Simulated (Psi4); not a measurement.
**Single-point calculation, with input and output: MoCl₂O₂ (charge +1)**

MoCl₂O₂, charge +1, multiplicity 2, computed with PBE0/def2-SVPD, UKS, core potentials def2 (Psi4 1.11).

The geometry was optimised with PBE0/def2-SVPD.

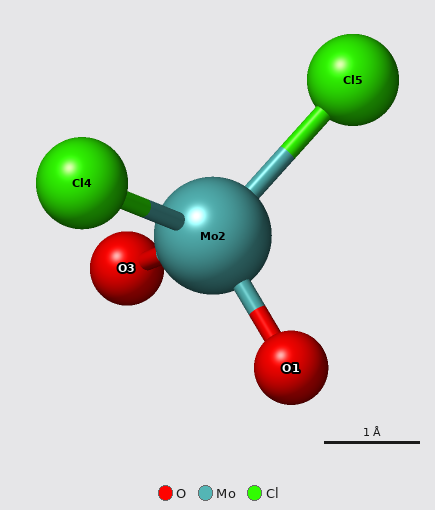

Fig. 1: The structure as given in the input (ball-and-stick view, seen at a tilt; atoms are numbered from 1 in the order of the input). Sticks mark near contacts.

Input (input.in)
```
memory 1.6 GB

molecule {
  1 2
  O
  Mo 1 1.661907
  O 2 1.661939 1 106.51168
  Cl 2 2.257367 1 109.44065 3 118.2083
  Cl 2 2.257347 1 109.43252 3 -118.20595
  symmetry c1
}

set reference uks

e_tot, wfn = energy('pbe0/def2-SVPD', return_wfn=True)
```

Launch command:
```bash
psi4 -i input.in -o input.out -n 1
```

The program's output
```
Psi4 1.11 release

   => Loading Basis Set <=

    Name: DEF2-SVPD
    Role: ORBITAL
    Keyword: BASIS

    !!!  WARNING: ECP capability is in beta. Please check occupations closely.  !!!

         ---------------------------------------------------------
                                   SCF
                              UKS Reference
                        1 Threads,   1525 MiB Core
         ---------------------------------------------------------

  ==> Geometry <==

    Molecular point group: c1
    Full point group: C1

    Geometry (in Angstrom), charge = 1, multiplicity = 2:

       Center              X                  Y                   Z               Mass
    ------------   -----------------  -----------------  -----------------  -----------------
         O            0.000020749739    -0.224597502141    -1.829586040521    15.994914619570
         MO           0.000020749739    -0.224597502141    -0.167679040521    97.905404820000
         O            0.000020749739    -1.818001157777     0.304661969689    15.994914619570
         CL           1.875876758682     0.781577559827     0.583640965252    34.968852682000
         CL          -1.875953835624     0.781542083623     0.583332255958    34.968852682000

  Running in c1 symmetry.

  Rotational constants: A =      0.09216  B =      0.05566  C =      0.04528 [cm^-1]
  Rotational constants: A =   2762.83350  B =   1668.75235  C =   1357.44429 [MHz]
  Nuclear repulsion =  325.849250386901247

  Charge       = 1
  Multiplicity = 2
  Electrons    = 63
  Nalpha       = 32
  Nbeta        = 31

  ==> Algorithm <==

  SCF Algorithm Type is DF.
  DIIS enabled.
  MOM disabled.
  Fractional occupation disabled.
  Guess Type is SAD.
  Energy threshold   = 1.00e-06
  Density threshold  = 1.00e-06
  Integral threshold = 1.00e-12

  ==> Primary Basis <==

  Basis Set: DEF2-SVPD
    Blend: DEF2-SVPD
    Number of shells: 52
    Number of basis functions: 134
    Number of Cartesian functions: 147
    Spherical Harmonics?: true
    Max angular momentum: 3

  Core potential: DEF2-SVPD
    Number of shells: 4
    Number of ECP primitives: 14
    Number of ECP core electrons: 28
    Max angular momentum: 3

  ==> DFT Potential <==

   => LibXC <=

    Version 7.1.2

   => Composite Functional: PBE0 <=

    PBE0 Hyb-GGA Exchange-Correlation Functional

    Deriv               =              1
    GGA                 =           TRUE
    Meta                =          FALSE

    Exchange Hybrid     =           TRUE
    MP2 Hybrid          =          FALSE

   => Exchange Functionals <=

    0.7500   Perdew, Burke & Ernzerhof

   => Exact (HF) Exchange <=

    0.2500               HF

   => Correlation Functionals <=

    1.0000   Perdew, Burke & Ernzerhof

   => LibXC Density Thresholds  <==

    XC_HYB_GGA_XC_PBEH:  1.00E-15

   => Molecular Quadrature <=

    Radial Scheme          =       TREUTLER
    Pruning Scheme         =           NONE
    Nuclear Scheme         =       TREUTLER

    Blocking Scheme        =         OCTREE
    BS radius alpha        =              1
    Pruning alpha          =              1
    Radial Points          =             75
    Spherical Points       =            302
    Total Points           =         108581
    Total Blocks           =            917
    Max Points             =            256
    Max Functions          =            127
    Weights Tolerance      =       1.00E-15

   => Loading Basis Set <=

    Name: (DEF2-SVPD AUX)
    Role: JKFIT
    Keyword: DF_BASIS_SCF

  ==> Integral Setup <==

  DFHelper Memory: AOs need 0.096 GiB; user supplied 0.778 GiB.
  SCF_SUBTYPE=INCORE selected. In-core MEM_DF algorithm will be used.
  Using in-core AOs.

  ==> MemDFJK: Density-Fitted J/K Matrices <==

    J tasked:                   Yes
    K tasked:                   Yes
    wK tasked:                   No
    Memory [MiB]:               796
    Algorithm:                 Core
    Schwarz Cutoff:           1E-12
    Mask sparsity (%):       1.6039
    Fitting Condition:        1E-10

   => Auxiliary Basis Set <=

  Basis Set: (DEF2-SVPD AUX)
    Blend: DEF2-UNIVERSAL-JKFIT
    Number of shells: 175
    Number of basis functions: 665
    Number of Cartesian functions: 880
    Spherical Harmonics?: true
    Max angular momentum: 6

  Cached 100.0% of DFT collocation blocks in 0.340 [GiB].

  Minimum eigenvalue in the overlap matrix is 8.9021794005E-04.
  Reciprocal condition number of the overlap matrix is 1.2542703690E-04.
    Using symmetric orthogonalization.

  ==> Pre-Iterations <==

  SCF Guess: Superposition of Atomic Densities via on-the-fly atomic UHF (no occupation information).

   -------------------------
    Irrep   Nso     Nmo
   -------------------------
     A        134     134
   -------------------------
    Total     134     134
   -------------------------

  ==> Iterations <==

                           Total Energy        Delta E     RMS |[F,P]|

   @DF-UKS iter SAD: -1137.80844301759976   -1.13781e+03   0.00000e+00
   @DF-UKS iter   1: -1136.91049175145577    8.97951e-01   1.10940e-02 DIIS/ADIIS
   @DF-UKS iter   2: -1122.44748443222670    1.44630e+01   3.46700e-02 DIIS/ADIIS
   @DF-UKS iter   3: -1137.64819928777433   -1.52007e+01   5.94309e-03 DIIS/ADIIS
   @DF-UKS iter   4: -1137.42338712738115    2.24812e-01   7.15660e-03 DIIS/ADIIS
   @DF-UKS iter   5: -1137.90913688589626   -4.85750e-01   1.44751e-03 DIIS/ADIIS
   @DF-UKS iter   6: -1137.89889337137106    1.02435e-02   1.71314e-03 DIIS/ADIIS
   @DF-UKS iter   7: -1137.92324785407050   -2.43545e-02   7.75653e-04 DIIS/ADIIS
   @DF-UKS iter   8: -1137.92604217795861   -2.79432e-03   4.71963e-04 DIIS/ADIIS
   @DF-UKS iter   9: -1137.92645176411497   -4.09586e-04   3.95677e-04 DIIS/ADIIS
   @DF-UKS iter  10: -1137.92748639709089   -1.03463e-03   1.87316e-04 DIIS/ADIIS
   @DF-UKS iter  11: -1137.92777234806431   -2.85951e-04   4.76331e-05 DIIS
   @DF-UKS iter  12: -1137.92780368467265   -3.13366e-05   1.70632e-05 DIIS
   @DF-UKS iter  13: -1137.92781311173781   -9.42707e-06   9.78656e-06 DIIS
   @DF-UKS iter  14: -1137.92781676205686   -3.65032e-06   6.06588e-06 DIIS
   @DF-UKS iter  15: -1137.92781903343257   -2.27138e-06   1.71383e-06 DIIS
   @DF-UKS iter  16: -1137.92781935782841   -3.24396e-07   8.42222e-07 DIIS
  Energy and wave function converged.

  ==> Post-Iterations <==

   Electrons on quadrature grid:
      Nalpha   =   32.0000515120 ; deviation = 5.151e-05
      Nbeta    =   31.0000474820 ; deviation = 4.748e-05
      Ntotal   =   63.0000989941 ; deviation = 9.899e-05

   @Spin Contamination Metric:   2.702669370E-02
   @S^2 Expected:                7.500000000E-01
   @S^2 Observed:                7.770266937E-01
   @S   Expected:                5.000000000E-01
   @S   Observed:                5.000000000E-01

    Orbital Energies [Eh]
    ---------------------

    Alpha Occupied:

       1A   -101.990656     2A   -101.990649     3A    -19.513405
       4A    -19.512817     5A     -9.836539     6A     -9.836533
       7A     -7.579236     8A     -7.579207     9A     -7.571699
      10A     -7.571699    11A     -7.566488    12A     -7.566487
      13A     -2.972492    14A     -1.979433    15A     -1.969758
      16A     -1.953787    17A     -1.197263    18A     -1.189380
      19A     -1.125621    20A     -1.121376    21A     -0.712002
      22A     -0.702330    23A     -0.698001    24A     -0.692487
      25A     -0.687631    26A     -0.666436    27A     -0.641651
      28A     -0.620453    29A     -0.619799    30A     -0.613456
      31A     -0.603208    32A     -0.581525

    Alpha Virtual:

      33A     -0.360810    34A     -0.333255    35A     -0.320132
      36A     -0.263104    37A     -0.236612    38A     -0.182023
      39A     -0.113486    40A     -0.101980    41A     -0.095215
      42A     -0.060435    43A     -0.057483    44A     -0.049649
      45A     -0.047339    46A     -0.045579    47A     -0.044401
      48A     -0.027304    49A     -0.021537    50A     -0.012826
      51A     -0.011845    52A      0.001892    53A      0.008952
      54A      0.029101    55A      0.031713    56A      0.044082
      57A      0.048493    58A      0.054315    59A      0.062969
      60A      0.073277    61A      0.110045    62A      0.111301
      63A      0.112890    64A      0.119399    65A      0.144075
      66A      0.148060    67A      0.156014    68A      0.166152
      69A      0.166517    70A      0.198704    71A      0.206321
      72A      0.233899    73A      0.252761    74A      0.295939
      75A      0.297318    76A      0.305687    77A      0.346178
      78A      0.376784    79A      0.381682    80A      0.387338
      81A      0.396493    82A      0.445393    83A      0.459139
      84A      0.487739    85A      0.500501    86A      0.525529
      87A      0.562835    88A      0.568451    89A      0.597204
      90A      0.665829    91A      0.670458    92A      0.699490
      93A      0.703150    94A      0.710125    95A      0.718376
      96A      0.755859    97A      0.764090    98A      0.765836
      99A      0.768922   100A      0.778568   101A      0.821872
     102A      0.829467   103A      0.873677   104A      0.903776
     105A      0.977917   106A      1.020447   107A      1.022653
     108A      1.091449   109A      1.124823   110A      1.142309
     111A      1.154641   112A      1.189331   113A      1.298833
     114A      1.306767   115A      1.351001   116A      1.351290
     117A      1.353652   118A      1.415363   119A      1.435561
     120A      1.507871   121A      1.568593   122A      1.572917
     123A      1.765194   124A      2.570338   125A      2.570550
     126A      2.571233   127A      2.575015   128A      2.659184
     129A      2.678737   130A      2.687566   131A      2.720948
     132A      2.830356   133A      3.075205   134A     39.386237

    Beta Occupied:

       1A   -101.987079     2A   -101.987070     3A    -19.509930
       4A    -19.509529     5A     -9.833130     6A     -9.833121
       7A     -7.569629     8A     -7.569628     9A     -7.567292
      10A     -7.567262    11A     -7.564501    12A     -7.564500
      13A     -2.977486    14A     -1.983698    15A     -1.975122
      16A     -1.960784    17A     -1.188053    18A     -1.180554
      19A     -1.099399    20A     -1.093984    21A     -0.709432
      22A     -0.696755    23A     -0.691751    24A     -0.682024
      25A     -0.676530    26A     -0.647062    27A     -0.611627
      28A     -0.605962    29A     -0.590203    30A     -0.581460
      31A     -0.577535

    Beta Virtual:

      32A     -0.522549    33A     -0.356732    34A     -0.328787
      35A     -0.314975    36A     -0.263569    37A     -0.237513
      38A     -0.180780    39A     -0.110324    40A     -0.099492
      41A     -0.095118    42A     -0.056459    43A     -0.054351
      44A     -0.047693    45A     -0.045400    46A     -0.042717
      47A     -0.042211    48A     -0.021648    49A     -0.016614
      50A     -0.010231    51A     -0.007741    52A      0.005391
      53A      0.011351    54A      0.029131    55A      0.034484
      56A      0.045543    57A      0.062880    58A      0.062888
      59A      0.063221    60A      0.075103    61A      0.110658
      62A      0.112560    63A      0.112899    64A      0.126084
      65A      0.147696    66A      0.152074    67A      0.158406
      68A      0.167133    69A      0.171923    70A      0.202438
      71A      0.207061    72A      0.236456    73A      0.254873
      74A      0.295480    75A      0.298999    76A      0.306581
      77A      0.346237    78A      0.376846    79A      0.381481
      80A      0.389336    81A      0.395902    82A      0.449584
      83A      0.462448    84A      0.488613    85A      0.502005
      86A      0.525478    87A      0.567928    88A      0.571171
      89A      0.598631    90A      0.672397    91A      0.682283
      92A      0.718462    93A      0.720118    94A      0.733408
      95A      0.741548    96A      0.768231    97A      0.772469
      98A      0.777157    99A      0.785007   100A      0.789037
     101A      0.835286   102A      0.841173   103A      0.882675
     104A      0.906751   105A      0.993804   106A      1.022722
     107A      1.029277   108A      1.098831   109A      1.124952
     110A      1.141723   111A      1.156903   112A      1.188951
     113A      1.300874   114A      1.304977   115A      1.350303
     116A      1.351728   117A      1.352581   118A      1.420425
     119A      1.436463   120A      1.512894   121A      1.570902
     122A      1.574953   123A      1.765033   124A      2.580451
     125A      2.580975   126A      2.581117   127A      2.585067
     128A      2.660669   129A      2.687983   130A      2.696433
     131A      2.722459   132A      2.833843   133A      3.078190
     134A     39.384878

    Final Occupation by Irrep:
              A
    DOCC [    31 ]
    SOCC [     1 ]
    NA   [    32 ]
    NB   [    31 ]

  @DF-UKS Final Energy: -1137.92781935782841

   => Energetics <=

    Nuclear Repulsion Energy =            325.8492503869012467
    One-Electron Energy =               -2226.3286278713699176
    Two-Electron Energy =                 823.5656989218844046
    DFT Exchange-Correlation Energy =     -61.0141407952442592
    Empirical Dispersion Energy =           0.0000000000000000
    VV10 Nonlocal Energy =                  0.0000000000000000
    Total Energy =                      -1137.9278193578284117

  UHF NO Occupations:
  HONO-2 :   30  A 1.9977209
  HONO-1 :   31  A 1.9915718
  HONO-0 :   32  A 1.0000000
  LUNO+0 :   33  A 0.0084282
  LUNO+1 :   34  A 0.0022791
  LUNO+2 :   35  A 0.0020401
  LUNO+3 :   36  A 0.0002784

Computation Completed

Properties will be evaluated at   0.000000,   0.000000,   0.000000 [a0]

Properties computed using the SCF density matrix

 Multipole Moments:

 ------------------------------------------------------------------------------------
     Multipole            Electronic (a.u.)      Nuclear  (a.u.)        Total (a.u.)
 ------------------------------------------------------------------------------------

 L = 1.  Multiply by 2.5417464519 to convert [e a0] to [Debye]
 Dipole X            :          0.0005251           -0.0012998           -0.0007747
 Dipole Y            :        -12.5010358           13.3941513            0.8931155
 Dipole Z            :         -9.3359459            9.9997610            0.6638151
 Magnitude           :                                                    1.1127921

 ------------------------------------------------------------------------------------

	total time  =         19 seconds =       0.32 minutes

    Psi4 run time: 0:00:19.85
```

Summary

| quantity | value |
| --- | --- |
| outcome | converged |
| total energy | −1137.927819 hartree |
| basis functions | 134 |
| ⟨S²⟩ | 0.777 |
| hardware | 1 thread of AMD EPYC (Zen 3), 128 GiB of memory available, shared host |
| wall time | 22 s |
| peak memory | 0.66 GiB |
